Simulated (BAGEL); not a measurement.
**H2O3 (trioxidane) at 6 levels**

Wanted: a comparison of 6 runs (HF/3-21G, HF/def2-SVP, B3LYP/STO-3G, B3LYP/6-31G*, PBE0/def2-SVP, RI-MP2/6-31+G*) of H2O3 (trioxidane). 

Program for the calculation: BAGEL 1.2.2.

2 further runs of the same task are left out: 2 that didn't finish.

## (1) Starting point

The species is H2O3 (5 atoms), meant as a singlet with charge 0. SMILES: `OOO`. Geometry: relaxed at GFN2-xTB. This is a higher conformer, about 11 kJ/mol above the lowest found by a separate search.

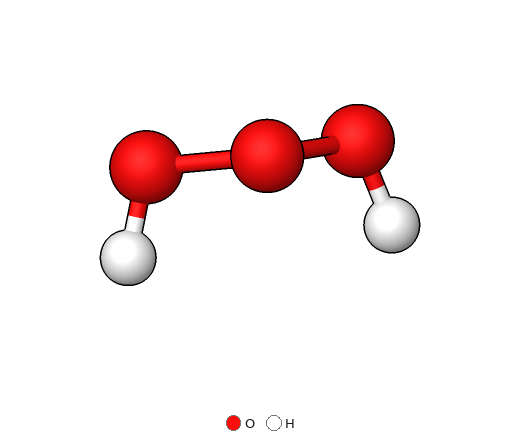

The structure, seen from a chosen angle (oxygen red, hydrogen white).

## (2) A single-point energy at HF/3-21G (run 1)

Input file input.json:

```json
{ "bagel": [

{
  "title": "molecule",
  "basis": "3-21g",
  "df_basis": "qzvpp-jkfit",
  "geometry": [
    { "atom": "O", "xyz": [ -1.85952830, -1.30903218, -0.26032867 ] },
    { "atom": "O", "xyz": [ -0.24005191, -0.09276666,  1.41202226 ] },
    { "atom": "O", "xyz": [  2.22313050, -0.10731755,  0.49533501 ] },
    { "atom": "H", "xyz": [ -2.60542210, -0.00287238, -1.31519269 ] },
    { "atom": "H", "xyz": [  2.48185291,  1.51198877, -0.33183591 ] }
  ]
},
{
  "title": "hf",
  "df": false
},
{
  "title": "print",
  "file": "orbitals.molden",
  "orbitals": true
}

]}
```

Command:

```bash
$ BAGEL_NUM_THREADS=1 BAGEL input.json > input.out
```

What it wrote:

```text
* using 1 threads per process

  ===============================================================
  ===============================================================

  *** Geometry ***

  { "atom" : "O", "xyz" : [     -1.859528,     -1.309032,     -0.260329 ] },
  { "atom" : "O", "xyz" : [     -0.240052,     -0.092767,      1.412022 ] },
  { "atom" : "O", "xyz" : [      2.223130,     -0.107318,      0.495335 ] },
  { "atom" : "H", "xyz" : [     -2.605422,     -0.002872,     -1.315193 ] },
  { "atom" : "H", "xyz" : [      2.481853,      1.511989,     -0.331836 ] },

  Number of auxiliary basis functions:      267

  Since a DF basis is specified, we compute 2- and 3-index integrals:
    o Being stored without compression. Storage requirement is 0.002 GB

  Number of basis functions:       31
  Number of electrons      :       26

    * METHOD: MOLECULE                             0.05

  *** RHF ***

  === Nuclear Repulsion ===
    79.9473260122

      * DIIS with orbital gradients will be used.

  === RHF iteration (3-21g) ===
      0       -223.90414360          0.03900525           0.01
      1       -224.25435629          0.02008161           0.01
      2       -224.28714416          0.00672188           0.01
[... 14 lines of this table left out ...]
     17       -224.29582533          0.00000000           0.01
    * SCF iteration converged.

    * Permanent dipole moment:
           (    0.191983,    -1.284885,     0.950112) a.u.

    * METHOD: HF                                   0.19

    * METHOD: PRINT                                0.00

  ===============================================================
```

Wall time 0.36 s (1 thread of Arm Neoverse V1, shared host); peak memory 0.08 GiB.

## (3) The energy at HF/def2-SVP (run 2)

Input file hf.json:

```json
{ "bagel": [

{
  "title": "molecule",
  "basis": "svp",
  "df_basis": "qzvpp-jkfit",
  "angstrom": true,
  "geometry": [
    { "atom": "O", "xyz": [   -0.984020,   -0.692710,   -0.137760 ] },
    { "atom": "O", "xyz": [   -0.127030,   -0.049090,    0.747210 ] },
    { "atom": "O", "xyz": [    1.176430,   -0.056790,    0.262120 ] },
    { "atom": "H", "xyz": [   -1.378730,   -0.001520,   -0.695970 ] },
    { "atom": "H", "xyz": [    1.313340,    0.800110,   -0.175600 ] }
  ]
},
{ "title": "hf", "df": false },
{ "title": "print", "file": "orbitals.molden", "orbitals": true }

]}
```

Command:

```bash
$ BAGEL_NUM_THREADS=1 BAGEL hf.json > hf.out
```

What it wrote:

```text
* using 1 threads per process

  ===============================================================
  ===============================================================

  *** Geometry ***

  { "atom" : "O", "xyz" : [     -1.859528,     -1.309032,     -0.260329 ] },
  { "atom" : "O", "xyz" : [     -0.240052,     -0.092767,      1.412022 ] },
  { "atom" : "O", "xyz" : [      2.223131,     -0.107318,      0.495335 ] },
  { "atom" : "H", "xyz" : [     -2.605422,     -0.002872,     -1.315193 ] },
  { "atom" : "H", "xyz" : [      2.481853,      1.511989,     -0.331836 ] },

  Number of auxiliary basis functions:      267

  Since a DF basis is specified, we compute 2- and 3-index integrals:
    o Being stored without compression. Storage requirement is 0.006 GB

  Number of basis functions:       52
  Number of electrons      :       26

    * METHOD: MOLECULE                             0.06

  *** RHF ***

  === Nuclear Repulsion ===
    79.9473259032

      * DIIS with orbital gradients will be used.

  === RHF iteration (svp) ===
      0       -220.74063311          0.05460687           0.07
      1       -224.50101024          0.06347529           0.07
      2       -225.29359277          0.01387420           0.06
[... 14 lines of this table left out ...]
     17       -225.35007301          0.00000000           0.05
    * SCF iteration converged.

    * Permanent dipole moment:
           (    0.165250,    -1.135596,     0.861317) a.u.

    * METHOD: HF                                   1.13

    * METHOD: PRINT                                0.01

  ===============================================================
```

Run time: 1.3 s. Hardware: 1 thread of Arm Neoverse V1, shared host; peak memory 0.08 GiB.

Run 3 isn't shown in full; the table further down has it.

## (4) A single-point energy at B3LYP/6-31G(d) (density fitting with qzvpp-jkfit, spherical functions) (run 4)

Input file job.json:

```json
{ "bagel": [

{
  "title": "molecule",
  "basis": "6-31gs.json",
  "df_basis": "qzvpp-jkfit",
  "angstrom": "false",
  "geometry": [
    { "atom": "O", "xyz": [ -1.85952830, -1.30903218, -0.26032867 ] },
    { "atom": "O", "xyz": [ -0.24005191, -0.09276666,  1.41202226 ] },
    { "atom": "O", "xyz": [  2.22313050, -0.10731755,  0.49533501 ] },
    { "atom": "H", "xyz": [ -2.60542210, -0.00287238, -1.31519269 ] },
    { "atom": "H", "xyz": [  2.48185291,  1.51198877, -0.33183591 ] }
  ]
},
{ "title": "ks", "xc_func": "b3lyp" },
{ "title": "print", "file": "orbitals.molden", "orbitals": "true" }

]}
```

The basis set 6-31G* is read from a file made from the Basis Set Exchange's data (not shown).

Command:

```bash
$ BAGEL_NUM_THREADS=1 BAGEL job.json > job.out
```

What it wrote:

```text
* using 1 threads per process

  ===============================================================
  ===============================================================

  *** Geometry ***

  { "atom" : "O", "xyz" : [     -1.859528,     -1.309032,     -0.260329 ] },
  { "atom" : "O", "xyz" : [     -0.240052,     -0.092767,      1.412022 ] },
  { "atom" : "O", "xyz" : [      2.223130,     -0.107318,      0.495335 ] },
  { "atom" : "H", "xyz" : [     -2.605422,     -0.002872,     -1.315193 ] },
  { "atom" : "H", "xyz" : [      2.481853,      1.511989,     -0.331836 ] },

  Number of auxiliary basis functions:      267

  Since a DF basis is specified, we compute 2- and 3-index integrals:
    o Being stored without compression. Storage requirement is 0.005 GB

  Number of basis functions:       46
  Number of electrons      :       26

    * METHOD: MOLECULE                             0.06

  *** Kohn-Sham DFT ***

    * Removing 7307 points whose weight is below 1.00e-10
    * Grid points: 67223

  === Nuclear Repulsion ===
    79.9473260122

       - DIIS with orbital gradients will be used.

  === KS iteration (b3lyp / 6-31gs.json) ===
      0       -210.29725684          0.19087281           0.11
      1       -207.69986925          0.26237094           0.09
      2       -212.52774471          0.26782049           0.08
[... 14 lines of this table left out ...]
     17       -226.66460911          0.00000000           0.08
    * SCF iteration converged.

    * Permanent dipole moment:
           (    0.158025,    -1.051534,     0.771969) a.u.

    * METHOD: KS                                   1.69

    * METHOD: PRINT                                0.01

  ===============================================================
```

Wall time 1.9 s (1 thread of Arm Neoverse V1, shared host); peak memory 0.17 GiB.

Run 5 isn't shown in full; the table further down has it.

## (5) Energy and gradient at RI-MP2/6-31+G(d) (density fitting with qzvpp-jkfit, cc-pv5z-ri for correlation, spherical functions) (run 6)

input.json, as its differences from that of step 2:

```diff
@@ -4,3 +4,3 @@
   "title": "molecule",
-  "basis": "3-21g",
+  "basis": "6-31+gs.json",
   "df_basis": "qzvpp-jkfit",
@@ -15,9 +15,10 @@
 {
-  "title": "hf",
-  "df": false
-},
-{
-  "title": "print",
-  "file": "orbitals.molden",
-  "orbitals": true
+  "title": "force",
+  "method": [
+    {
+      "title": "mp2",
+      "ncore": 3,
+      "aux_basis": "cc-pv5z-ri"
+    }
+  ]
 }
```

The basis set 6-31+G* is read from a file made from the Basis Set Exchange's data (not shown).

Command:

```bash
$ BAGEL_NUM_THREADS=1 BAGEL input.json > input.out
```

What it wrote:

```text
* using 1 threads per process

  ===============================================================
  ===============================================================

  *** Geometry ***

[... 31 lines left out ...]
    * SCF iteration converged.
[... 1 line left out ...]
    * Permanent dipole moment:
[... 13 lines left out ...]
      MP2 correlation energy:   -0.5525968636
[... 1 line left out ...]
    * Permanent dipole moment: MP2 unrelaxed
[... 10 lines left out ...]
    * Permanent dipole moment: MP2 relaxed
[... 2 lines left out ...]
  * Nuclear energy gradient

    o Atom   0
        x          0.0112085791
        y          0.0301745349
        z          0.0183420783
    o Atom   1
        x          0.0140880583
        y         -0.0263272194
        z         -0.0343144889
    o Atom   2
        x         -0.0305810772
        y          0.0180853670
        z          0.0107459595
    o Atom   3
        x         -0.0011832052
        y         -0.0120109620
        z          0.0019172895
    o Atom   4
        x          0.0064676451
        y         -0.0099217205
        z          0.0033091616

    * METHOD: FORCE                                2.50

  ===============================================================
```

It took 2.7 s on 1 thread of Arm Neoverse V1, shared host; peak memory 0.14 GiB.

## (6) All runs side by side

```csv
run,level,integral approximation,task,energy (Eh),dipole moment (D),wall time
1,HF/3-21G,none,energy,-224.295825,4.09,0.36 s
2,HF/def2-SVP,none,energy,-225.350073,3.65,1.3 s
3,B3LYP/STO-3G (density fitting with qzvpp-jkfit),qzvpp-jkfit,gradient,-223.576644,2.71,1.9 s
4,"B3LYP/6-31G* (density fitting with qzvpp-jkfit, spherical functions)",qzvpp-jkfit,energy,-226.664609,3.34,1.9 s
5,PBE0/def2-SVP (density fitting with qzvpp-jkfit),qzvpp-jkfit,gradient,-226.266172,3.38,3.3 s
6,"RI-MP2/6-31+G* (density fitting with qzvpp-jkfit, cc-pv5z-ri for correlation, spherical functions)",qzvpp-jkfit,gradient,-226.082667,3.62,2.7 s
```

## (7) Results

```
                                                      quantity          value
                                           run 6: total energy  -226.08267 Eh
run 6: dipole moment (of the density that the program reports)         3.62 D
            run 6: correlation energy (3 core orbitals frozen)     -552.6 mEh
                               run 6: largest force on an atom     2.339 eV/Å
```

What this shows: The dipole moment (its size) runs from 2.71 D (B3LYP/STO-3G) to 4.09 D (HF/3-21G). The two ends differ in method and basis. Over runs 1, 2, 4 the HOMO–LUMO gap runs from 8.35 eV (B3LYP/6-31G*) to 18.71 eV (HF/3-21G). Totals of different functionals can't be ranked against each other. In run 3 the basis is minimal, so the values are rough. All runs together took 11 s, the longest 3.3 s.
